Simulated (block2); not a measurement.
# [CH3]− (SMILES [CH3-]) at DMRG/STO-3G

Aim: the vertical singlet–triplet gap of [CH3]− at DMRG/STO-3G, from 2 runs. 

The results are computed with block2 0.5.4.

4 further runs of the same task are left out: 4 set aside as unsound or not needed.

### Step 1. The structure to begin with

[CH3]− has 4 atoms, charge -1, and is taken as a singlet. As SMILES, `[CH3-]`. Geometry: relaxed at PBE0-D4/def2-TZVPD.

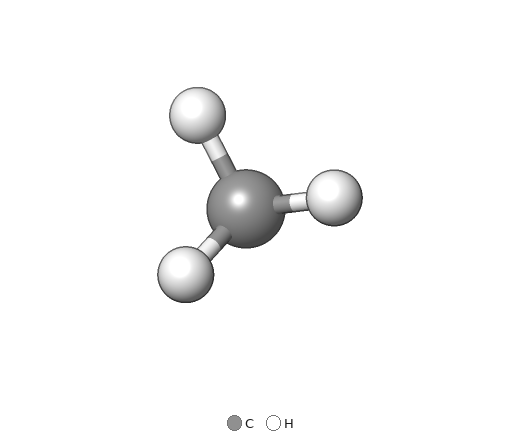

The structure, seen from a chosen angle (carbon grey, hydrogen white).

### Step 2. The energy at DMRG/STO-3G

Contents of job.py:

```python
import numpy as np
from pyscf import cc, dft, gto, mp, scf
from pyblock2._pyscf.ao2mo import integrals as itg
from pyblock2.driver.core import DMRGDriver, SymmetryTypes
from scipy.stats import linregress

geom = [
    ("C", (-0.146350, -0.155270, 0.261210)),
    ("H", (0.134550, 0.900100, 0.465250)),
    ("H", (-0.783290, -0.107350, -0.647820)),
    ("H", (0.795090, -0.637480, -0.078660)),
]
mol = gto.M(
    atom=geom,
    basis="sto-3g",
    charge=-1,
    verbose=3,
    max_memory=2000,
)
print("nao                            = %d" % (mol.nao))
mf = scf.UHF(mol)
mf.conv_tol = 1e-10
mf.max_cycle = 200
mf.kernel()
if not mf.converged:
    mf = mf.newton().run(mf.mo_coeff, mf.mo_occ)
# make sure the determinant is stable
for _ in range(5):
    mo, _, ok, _ = mf.stability(return_status=True)
    if ok:
        break
    mf.kernel(mf.make_rdm1(mo, mf.mo_occ))
print(f"reference energy               = {mf.e_tot:.10f}")
print("<S^2> of the reference         = %.4f" % (mf.spin_square()[0]))
# MP2, CCSD and CCSD(T) with the same frozen core
ref = mf
pt = mp.MP2(ref, frozen=1).run()
mycc = cc.CCSD(ref, frozen=1)
mycc.max_cycle = 150
mycc.kernel()
print(f"E(MP2)                         = {pt.e_tot:.10f}")
if mycc.converged:
    print(f"E(CCSD)                        = {mycc.e_tot:.10f}")
    print(f"E(CCSD(T))                     = {mycc.e_tot + mycc.ccsd_t():.10f}")
# a few density functionals on the same geometry and basis
ks = dft.UKS(mol, xc="camb3lyp").set(conv_tol=1e-9, verbose=3).run(mf.make_rdm1())
if ks.converged:
    print("E(CAM-B3LYP)                   = %.8f" % (ks.e_tot))
ks = dft.UKS(mol, xc="m062x").set(conv_tol=1e-9, verbose=3).run(mf.make_rdm1())
if ks.converged:
    print("E(M06-2X)                      = %.8f" % (ks.e_tot))
ks = dft.UKS(mol, xc="wb97x").set(conv_tol=1e-9, verbose=3).run(mf.make_rdm1())
if ks.converged:
    print("E(wB97X)                       = %.8f" % (ks.e_tot))
ks = dft.UKS(mol, xc="lda,vwn5").set(conv_tol=1e-9, verbose=3).run(mf.make_rdm1())
if ks.converged:
    print("E(SVWN5)                       = %.8f" % (ks.e_tot))
ks = dft.UKS(mol, xc="pbe0").set(conv_tol=1e-9, verbose=3).run(mf.make_rdm1())
if ks.converged:
    print("E(PBE0)                        = %.8f" % (ks.e_tot))
ncas, n_elec, spin, ecore, h1e, g2e, orb_sym = itg.get_uhf_integrals(mf, ncore=1, ncas=7, pg_symm=False, g2e_symm=8)
drv = DMRGDriver(scratch="./tmp", symm_type=SymmetryTypes.SZ, stack_mem=1500 << 20, n_threads=1)
drv.initialize_system(n_sites=ncas, n_elec=n_elec, spin=spin, orb_sym=orb_sym)
mpo = drv.get_qc_mpo(h1e=h1e, g2e=g2e, ecore=ecore, iprint=0)
mps = drv.get_random_mps(tag="GS", bond_dim=18, nroots=1)
bond_dims = [18] * 2 + [37] * 3 + [75] * 3 + [150] * 3
noises = [0.001] * 2 + [0.0001] * 3 + [0.0001] * 3 + [1e-05] * 3 + [0]
thrds = [1e-08] * 11
e = drv.dmrg(mpo, mps, n_sweeps=17, tol=1e-06, bond_dims=bond_dims, noises=noises, thrds=thrds, iprint=1)
ms, dws, es = drv.get_dmrg_results()
print("max discarded weight           = %.3e" % (dws[-1]))
print(f"total energy                   = {e:.10f}")
dm1 = drv.get_1pdm(mps)
print("natural occupations            =", np.round(np.concatenate([np.linalg.eigvalsh(x)[::-1] for x in dm1]), 5).tolist())
print("single-orbital entropies       =", np.round(drv.get_orbital_entropies(mps, orb_type=1), 4).tolist())
print(f"max block entropy              = {max(drv.get_bipartite_entanglement(mps)):.4f}")
# extrapolation to zero discarded weight
mps = drv.adjust_mps(mps, dot=2)[0]
back = [90, 75, 60, 45]
drv.dmrg(mpo, mps, n_sweeps=4 * len(back), tol=0, bond_dims=[m for m in back for _ in range(4)], noises=[0] * (4 * len(back)), thrds=[1e-9] * (4 * len(back)), iprint=1)
ms, dws, es = drv.get_dmrg_results()
ms, dws, es = ms[3::4], dws[3::4], np.array(es)[3::4, 0]
fit = linregress(dws, es)
print("M values                       =", np.round(ms, 1).tolist())
print("discarded weights              =", np.round(dws, 12).tolist())
print("energies at each M             =", np.round(es, 9).tolist())
print(f"extrapolated energy            = {fit.intercept:.8f}")
print("extrapolation error            = %.3e" % (abs(fit.intercept - es.min()) / 5))
```

Launch:

```bash
python job.py
```

What it wrote:

```text
nao                            = 8
converged SCF energy = -38.8321189719183  <S^2> = 3.375078e-14  2S+1 = 1
<class 'pyscf.scf.uhf.UHF'> wavefunction is stable in the internal stability analysis
reference energy               = -38.8321189719
<S^2> of the reference         = 0.0000
E(UMP2) = -38.8733494792312  E_corr = -0.0412305073128858
E(SCS-UMP2) = -38.8803227833986  E_corr = -0.0482038114803109
E(UCCSD) = -38.8908902682635  E_corr = -0.05877129634521126
E(MP2)                         = -38.8733494792
E(CCSD)                        = -38.8908902683
UCCSD(T) correction = -0.000179453232506136
E(CCSD(T))                     = -38.8910697215
converged SCF energy = -39.1105613011437  <S^2> = -2.6645353e-15  2S+1 = 1
E(CAM-B3LYP)                   = -39.11056130
converged SCF energy = -39.1320222374399  <S^2> = -4.4408921e-15  2S+1 = 1
E(M06-2X)                      = -39.13202224
converged SCF energy = -39.1335403732524  <S^2> = -2.6645353e-15  2S+1 = 1
E(wB97X)                       = -39.13354037
converged SCF energy = -38.7169161312695  <S^2> = -5.3290705e-15  2S+1 = 1
E(SVWN5)                       = -38.71691613
converged SCF energy = -39.087686648876  <S^2> = -7.9936058e-15  2S+1 = 1
E(PBE0)                        = -39.08768665

Sweep =    0 | Direction =  forward | Bond dimension =   18 | Noise =  1.00e-03 | Dav threshold =  1.00e-08
Time elapsed =      0.074 | E =     -38.8809584062 | DW = 2.01626e-04

Sweep =    1 | Direction = backward | Bond dimension =   18 | Noise =  1.00e-03 | Dav threshold =  1.00e-08
Time elapsed =      0.125 | E =     -38.8895806340 | DE = -8.62e-03 | DW = 2.93158e-04

Sweep =    2 | Direction =  forward | Bond dimension =   37 | Noise =  1.00e-04 | Dav threshold =  1.00e-08
Time elapsed =      0.198 | E =     -38.8905414686 | DE = -9.61e-04 | DW = 2.18331e-05

Sweep =    3 | Direction = backward | Bond dimension =   37 | Noise =  1.00e-04 | Dav threshold =  1.00e-08
Time elapsed =      0.283 | E =     -38.8908231880 | DE = -2.82e-04 | DW = 1.38473e-05

Sweep =    4 | Direction =  forward | Bond dimension =   37 | Noise =  1.00e-04 | Dav threshold =  1.00e-08
Time elapsed =      0.369 | E =     -38.8910568532 | DE = -2.34e-04 | DW = 2.07690e-05

Sweep =    5 | Direction = backward | Bond dimension =   75 | Noise =  1.00e-04 | Dav threshold =  1.00e-08
Time elapsed =      0.495 | E =     -38.8911421871 | DE = -8.53e-05 | DW = 7.23769e-07

Sweep =    6 | Direction =  forward | Bond dimension =   75 | Noise =  1.00e-04 | Dav threshold =  1.00e-08
Time elapsed =      0.636 | E =     -38.8911421877 | DE = -6.52e-10 | DW = 5.28484e-07

Sweep =    7 | Direction = backward | Bond dimension =   75 | Noise =  1.00e-04 | Dav threshold =  1.00e-08
Time elapsed =      0.778 | E =     -38.8911421872 | DE = 5.18e-10 | DW = 7.22201e-07

Sweep =    8 | Direction =  forward | Bond dimension =  150 | Noise =  1.00e-05 | Dav threshold =  1.00e-08
Time elapsed =      0.965 | E =     -38.8911421875 | DE = -3.26e-10 | DW = 1.18847e-10

Sweep =    9 | Direction = backward | Bond dimension =  150 | Noise =  1.00e-05 | Dav threshold =  1.00e-08
Time elapsed =      1.155 | E =     -38.8911421875 | DE = -2.42e-12 | DW = 1.24353e-09

Sweep =   10 | Direction =  forward | Bond dimension =  150 | Noise =  1.00e-05 | Dav threshold =  1.00e-08
Time elapsed =      1.349 | E =     -38.8911421875 | DE = -3.55e-15 | DW = 1.18817e-10

Sweep =   11 | Direction = backward | Bond dimension =  150 | Noise =  0.00e+00 | Dav threshold =  1.00e-07
Time elapsed =      1.497 | E =     -38.8911421875 | DE = 7.92e-13 | DW = 1.02004e-19

max discarded weight           = 1.020e-19
total energy                   = -38.8911421875
natural occupations            = [0.9965, 0.99131, 0.98904, 0.98904, 0.01154, 0.01154, 0.01104, 0.9965, 0.99131, 0.98904, 0.98904, 0.01154, 0.01154, 0.01104]
single-orbital entropies       = [0.0742, 0.0967, 0.0967, 0.0538, 0.0996, 0.0996, 0.1028]
max block entropy              = 0.2034

Sweep =    0 | Direction =  forward | Bond dimension =   90 | Noise =  0.00e+00 | Dav threshold =  1.00e-09
Time elapsed =      0.142 | E =     -38.8911421901 | DW = 1.42323e-19

Sweep =    1 | Direction = backward | Bond dimension =   90 | Noise =  0.00e+00 | Dav threshold =  1.00e-09
Time elapsed =      0.278 | E =     -38.8911421901 | DE = 0.00e+00 | DW = 8.95200e-20

Sweep =    2 | Direction =  forward | Bond dimension =   90 | Noise =  0.00e+00 | Dav threshold =  1.00e-09
Time elapsed =      0.412 | E =     -38.8911421901 | DE = -1.24e-14 | DW = 1.34325e-19

Sweep =    3 | Direction = backward | Bond dimension =   90 | Noise =  0.00e+00 | Dav threshold =  1.00e-09
Time elapsed =      0.550 | E =     -38.8911421901 | DE = 1.78e-15 | DW = 9.14932e-20

Sweep =    4 | Direction =  forward | Bond dimension =   75 | Noise =  0.00e+00 | Dav threshold =  1.00e-09
Time elapsed =      0.684 | E =     -38.8911421901 | DE = 1.95e-14 | DW = 8.82255e-20

Sweep =    5 | Direction = backward | Bond dimension =   75 | Noise =  0.00e+00 | Dav threshold =  1.00e-09
Time elapsed =      0.816 | E =     -38.8911421901 | DE = 1.78e-15 | DW = 1.18943e-19

Sweep =    6 | Direction =  forward | Bond dimension =   75 | Noise =  0.00e+00 | Dav threshold =  1.00e-09
Time elapsed =      0.950 | E =     -38.8911421901 | DE = -1.07e-14 | DW = 7.79072e-20

Sweep =    7 | Direction = backward | Bond dimension =   75 | Noise =  0.00e+00 | Dav threshold =  1.00e-09
Time elapsed =      1.082 | E =     -38.8911421901 | DE = -1.78e-15 | DW = 5.18000e-19

Sweep =    8 | Direction =  forward | Bond dimension =   60 | Noise =  0.00e+00 | Dav threshold =  1.00e-09
Time elapsed =      1.214 | E =     -38.8911421901 | DE = 2.84e-14 | DW = 2.07936e-07

Sweep =    9 | Direction = backward | Bond dimension =   60 | Noise =  0.00e+00 | Dav threshold =  1.00e-09
Time elapsed =      1.341 | E =     -38.8911411891 | DE = 1.00e-06 | DW = 1.85663e-07

Sweep =   10 | Direction =  forward | Bond dimension =   60 | Noise =  0.00e+00 | Dav threshold =  1.00e-09
Time elapsed =      1.467 | E =     -38.8911411891 | DE = -1.20e-11 | DW = 1.85755e-07

Sweep =   11 | Direction = backward | Bond dimension =   60 | Noise =  0.00e+00 | Dav threshold =  1.00e-09
Time elapsed =      1.594 | E =     -38.8911411891 | DE = 1.99e-11 | DW = 1.85702e-07

Sweep =   12 | Direction =  forward | Bond dimension =   45 | Noise =  0.00e+00 | Dav threshold =  1.00e-09
Time elapsed =      1.703 | E =     -38.8911404450 | DE = 7.44e-07 | DW = 8.15442e-06

Sweep =   13 | Direction = backward | Bond dimension =   45 | Noise =  0.00e+00 | Dav threshold =  1.00e-09
Time elapsed =      1.797 | E =     -38.8911098238 | DE = 3.06e-05 | DW = 1.83842e-06

Sweep =   14 | Direction =  forward | Bond dimension =   45 | Noise =  0.00e+00 | Dav threshold =  1.00e-09
Time elapsed =      1.891 | E =     -38.8911098276 | DE = -3.81e-09 | DW = 1.83880e-06

Sweep =   15 | Direction = backward | Bond dimension =   45 | Noise =  0.00e+00 | Dav threshold =  1.00e-09
Time elapsed =      1.985 | E =     -38.8911098276 | DE = -2.17e-11 | DW = 1.83861e-06

M values                       = [90, 75, 60, 45]
discarded weights              = [0.0, 0.0, 1.85702e-07, 1.838608e-06]
energies at each M             = [-38.89114219, -38.89114219, -38.891141189, -38.891109828]
extrapolated energy            = -38.89114291
extrapolation error            = 1.441e-07
```

Run time: 9.6 s. Hardware: 1 thread of Arm Neoverse N1, shared host; peak memory 0.28 GiB.

(Part 1 of 2 ends here.)
